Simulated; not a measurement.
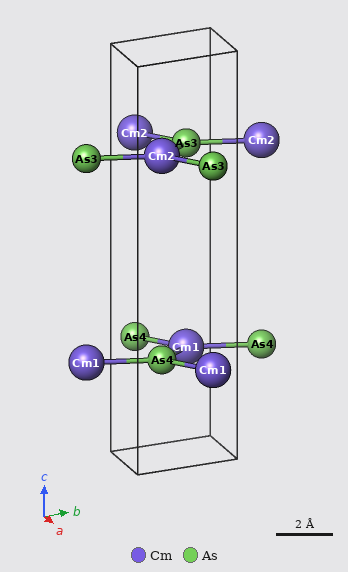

Starting structure of crystalline CmAs (built on the hBN type). A ball-and-stick model of the cell of the calculation, seen slightly off an axis.

Case: volume × 1.040.

Computed with DFT PBE, scalar-relativistic, plane waves, PAW.

Input file:
```yaml
crystal:
  lattice:
    - [4.8508506872, 1.0e-10, 0.0]
    - [-2.4254253437, 4.200959925, 0.0]
    - [0.0, 0.0, 15.0681112308]
  atoms:
    - { symbol: Cm, position: [0.3333333333, 0.6666666667, 0.25], spin: 7.24 }
    - { symbol: Cm, position: [0.6666666667, 0.3333333333, 0.75], spin: 7.24 }
    - { symbol: As, position: [0.3333333333, 0.6666666667, 0.75] }
    - { symbol: As, position: [0.6666666667, 0.3333333333, 0.25] }
basis:
  ecutwfc: 420
  ecutrho_ratio: 4
kpoints:
  mp_grid: { grid: [8, 8, 4] }
hamiltonian:
  xc: pbe
scf:
  occupations: { method: gaussian, width: 0.05 }
output:
  forces: true
  stress: true
  eigenvalues: true
  populations: true
  write_density: true
  write_potential: true
  elf: true
  volumetric_format: npy
magnetization:
  spin_polarized: true
relax:
  f_tol: 0.01
  max_steps: 40
  cell: { stress_tol: 0.1, fix: [volume] }
```

Launched with:
```bash
dft run input.yaml --threads 2 --pin off --max-ram 3072MiB --backend cpu --events-out ev --progress --plain --runs-dir out
```

Predict the outcome.

No atom moves by more than 0.005 Å relative to the cell. The drawn cell changes at constant volume: a = b 4.851 → 4.821 Å (−0.6 %), c 15.068 → 15.254 Å (+1.2 %). Some distances before and after: Cm1–As4 2.801 → 2.784 Å. The space group stays P6_3/mmc (No. 194). Over 1 accepted move (2 points after the start) the energy falls by 2.2 meV per atom. All forces vanish by symmetry, so only the cell relaxes. The pressure goes from −0.47 to −0.12 GPa. At 1 point the geometry stayed and the basis and grid were re-selected for the new cell (energy shift of less than 0.05 meV per atom at most each time). The run may lie on a higher electronic state than the lowest, so the end point isn't shown to be the ground-state structure.

History of the run:

```json
{"step": "0", "E − E(0), meV/atom": "0.00", "pressure, GPa": "-0.47", "note": ""}
{"step": "1", "E − E(0), meV/atom": "-2.19", "pressure, GPa": "-0.12", "note": ""}
{"step": "2", "E − E(0), meV/atom": "-2.18", "pressure, GPa": "-0.12", "note": "same geometry, new basis"}
```

Final geometry:

```
Cm As
1.0
     4.82125    0.00000    0.00000
    -2.41063    4.17533    0.00000
     0.00000    0.00000   15.25367
Cm As
2 2
Direct
  0.33333 0.66667 0.25000
  0.66667 0.33333 0.75000
  0.33333 0.66667 0.75000
  0.66667 0.33333 0.25000
```

The end point in the same view:

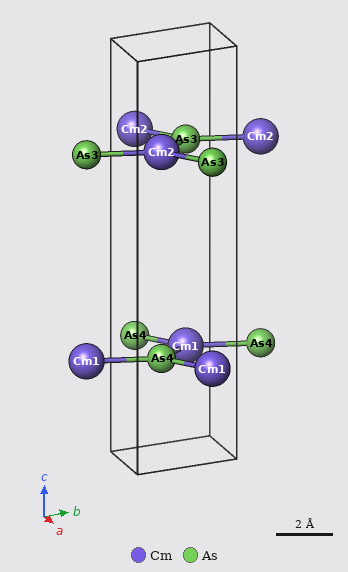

Cost: the PBE fixed-volume relaxation behind this (4 atoms in its input) took 80 s of wall time on 2 threads of Arm Neoverse V2. The host was shared, and the program was a development build.
